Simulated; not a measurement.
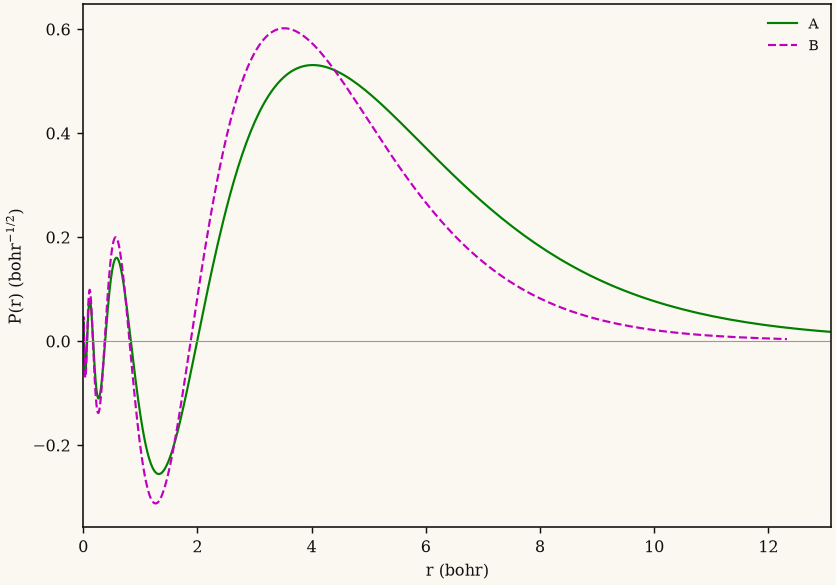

Two nuclei with the same 88 electrons, [Rn] 7s2, were computed: Ac⁺; Ra. Level of theory: scalar-relativistic Kohn-Sham, LDA (Slater exchange, VWN5 correlation), spin-polarised, spherical densities, finite nucleus. Computed with the in-house radial solver.

The plot shows P(r) = r R(r) of the 7s up orbital in both runs (large components where relativistic).

Which curve belongs to which run?

Answer. A is Ra (⟨r⟩ = 4.68 bohr, eigenvalue −3.42 eV); B is Ac⁺ (⟨r⟩ = 3.91 bohr, eigenvalue −9.47 eV). The larger nuclear charge pulls the orbital in.

Of two timed runs behind this, the shorter needed 6.1 s of wall time and the longer 9.8 s, on one thread (processor not recorded).
